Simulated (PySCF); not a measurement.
C$_{3}$H$_{9}$ClOSi

Input file:

```
{"job": {"kind": "uv", "xc": "B3LYP", "basis": "def2-SVPD", "nstates": 8, "ntriplets": 3}, "charge": 0, "multiplicity": 1}
C      2.296730     0.010922     0.157349
C      0.885914     0.554183     0.353168
C     -0.188475    -0.321869    -0.262714
Cl    -0.228702    -1.914176     0.584277
Si    -1.961037     0.399936    -0.144523
O     -3.027720    -0.648588    -0.760706
H      2.397336    -0.967474     0.621269
H      2.525569    -0.086226    -0.902044
H      3.025428     0.680746     0.607365
H      0.684418     0.674466     1.419464
H      0.804749     1.539337    -0.113575
H      0.082517    -0.565782    -1.292329
H     -2.218204     0.674014     1.267262
H     -2.084897     1.554908    -1.020979
H     -2.998041    -1.576408    -0.535197
```

Command:

```sh
OMP_NUM_THREADS=1 python probes_run.py task.json out
```

Geometry: GFN2-xTB.

Theory: PySCF, B3LYP/def2-SVPD, SCF density, gas phase.

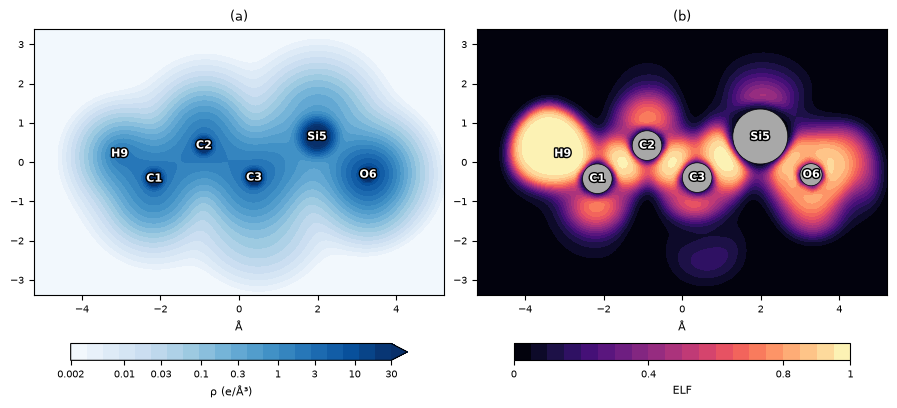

Figure 1. (a) total electron density; (b) electron localisation function on the plane of atoms C3, Si5 and O6. Grey discs cover the atomic cores in the ELF map.

Question: Describe what can be read from this map.

Answer:
- The section cuts through C, Si, O and H sites.
- C–C (1.52 Å): ρ is about 1.7 e/Å³ halfway; the ELF peaks at about 0.95 between the atoms, as expected for localised, covalent bonding.
- Si–O (1.62 Å): ρ at the midpoint is about 1.2 e/Å³; the ELF peaks at about 0.90 between the atoms; a polar covalent bond.
- C–Si (1.92 Å): ρ is about 0.94 e/Å³ halfway; the ELF peaks at about 1 between the atoms; a shared electron pair.
- C–H (1.09 Å): ρ at the midpoint is about 2 e/Å³; the ELF climbs to about 1 towards the hydrogen, as it does in any bond to H; a covalent bond by its length.
- The ELF also peaks beside O6, away from the bonds: lone-pair regions.

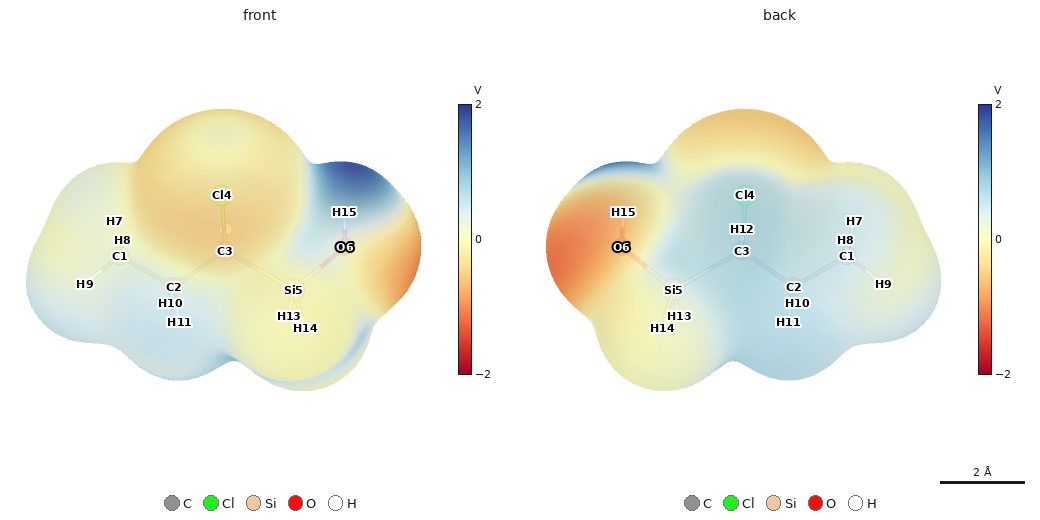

Figure 2. The molecular electrostatic potential painted on the density surface at 0.001 e/bohr³, seen from the front and from behind; the colour scale runs from red (negative) to blue (positive).

Question: Describe the electrostatic potential map.

Answer: The most negative region (about −1.1 V, or −25 kcal/mol for a unit charge) lies over O6, the most positive (about +1.7 V, or +39 kcal/mol for a unit charge) over H15. O6 is a likely acceptor of a hydrogen bond.

Question: What dipole moment does the calculation give?

Answer: Its dipole moment is 1.39 D.

Time and hardware: the TDDFT B3LYP/def2-SVPD run behind this (15 atoms in its input) needed 41 s (wall time) on one thread of Arm Neoverse V1, with a peak memory of 0.84 GiB. The host was shared with other jobs.
